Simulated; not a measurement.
**CH3AlClF···H2: density, localisation and related maps**

```csv
atom,x (Å),y (Å),z (Å)
Al,-0.2131,-0.1254,-0.8115
Cl,1.2363,0.2063,-2.2884
C,0.2201,-0.9547,0.8741
F,-1.7793,0.1389,-1.2559
H,0.1767,2.0793,-0.1062
H,-0.5746,2.0541,-0.0508
H,0.3088,-2.0388,0.7562
H,1.1770,-0.5936,1.2589
H,-0.5518,-0.7662,1.6239
```

The reactant side of a reaction path; geometry: PBE0-D4/def2-TZVP.

The calculation used RKS PBE0-D4/def2-TZVPP.

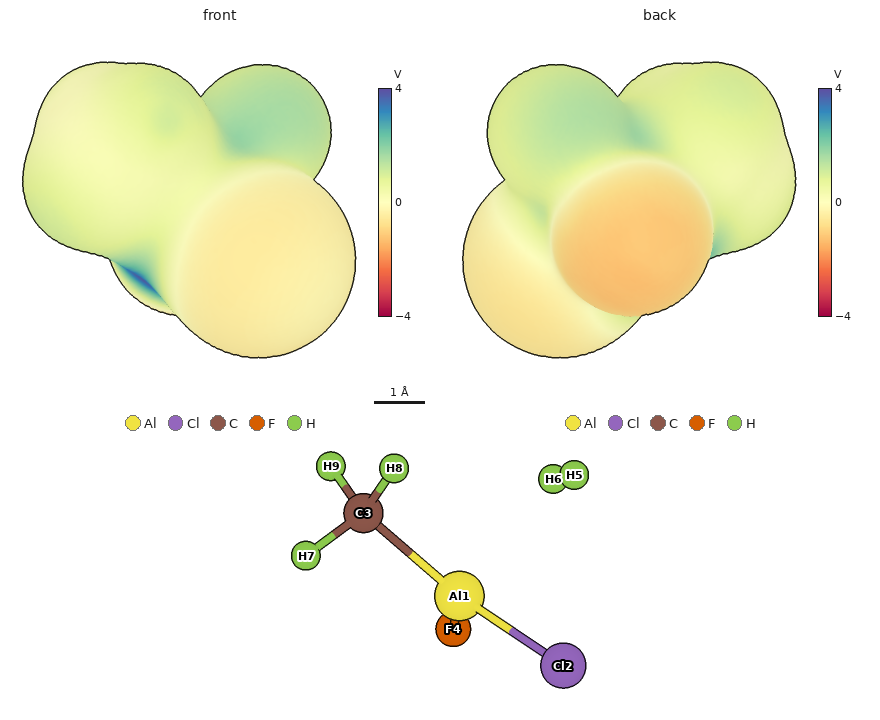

Figure 1. The molecular electrostatic potential painted on the density surface at 0.002 e/bohr³, seen from the front and from behind; the colour scale runs from red (negative) to blue (positive). The bare structure is drawn below in the same view.

Which sites attract a positive test charge, and which a negative one?

Answer. A positive charge is drawn to the negative regions and a negative charge to the positive ones. The most negative region (about −1.3 V) lies over F4, the most positive (about +3.4 V) over Al1.

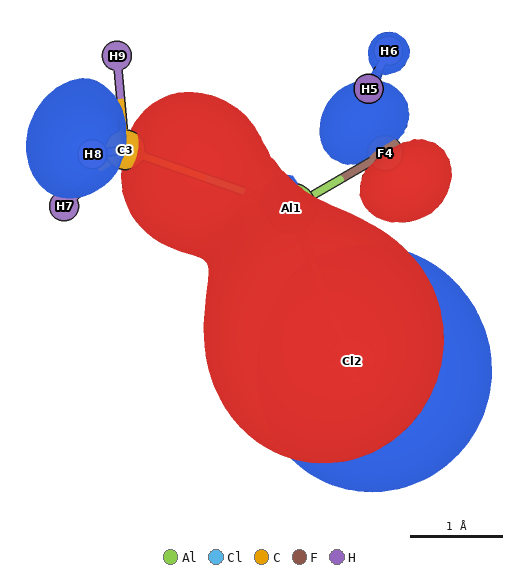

Figure 2. The HOMO−1 at ±0.08 Å⁻³ᐟ² (blue and red are the two phases), seen at a tilt.

Where does this orbital lie, and at what energy?

Answer. It lies mainly on Cl2 (about 80 %) and Al1 (about 10 %); largely a lone pair of Cl2. Its energy is −9.35 eV.

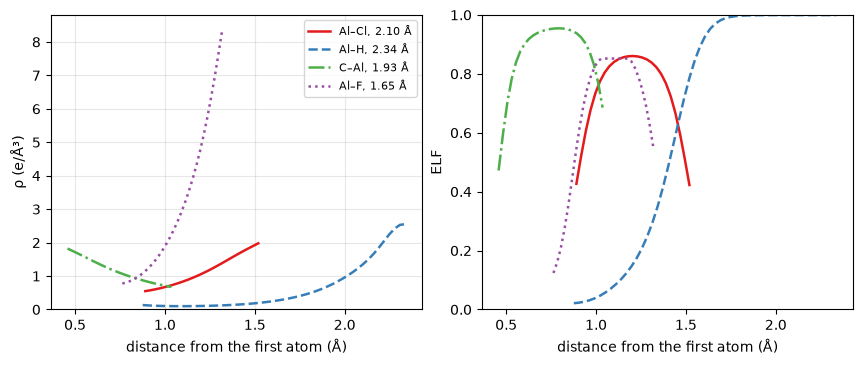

Figure 3. Total electron density and ELF along straight lines between neighbouring atoms. The curves leave out the atomic cores.

Compare the contacts.

Answer. Al–Cl (2.10 Å): the density is about 0.74 e/Å³ at the midpoint; the ELF peaks at about 0.85 in the valence shell of Cl, 0.9 Å from its nucleus, and is about 0.80 at the midpoint.
Al1···H6 (2.34 Å): the density falls to about 0.1 e/Å³ on the way; the ELF climbs to about 1 towards the hydrogen.
C–Al (1.93 Å): ρ at the midpoint is about 0.75 e/Å³; the ELF peaks at about 0.95 between the atoms; a polar covalent bond.
Al–F (1.65 Å): ρ is about 0.9 e/Å³ halfway; the ELF peaks at about 0.85 in the valence shell of F, 0.6 Å from its nucleus, and is about 0.25 at the midpoint.

Timing: the PBE0-D4/def2-TZVPP run behind this (9 atoms in its input) took 1.7 s (wall time) on 4 threads of Arm Neoverse V2. The command was `dft run in.yaml --threads 4 --pin off --events-out ev --progress --plain --max-ram 9574MiB`. The host was shared, and the program was a development build.
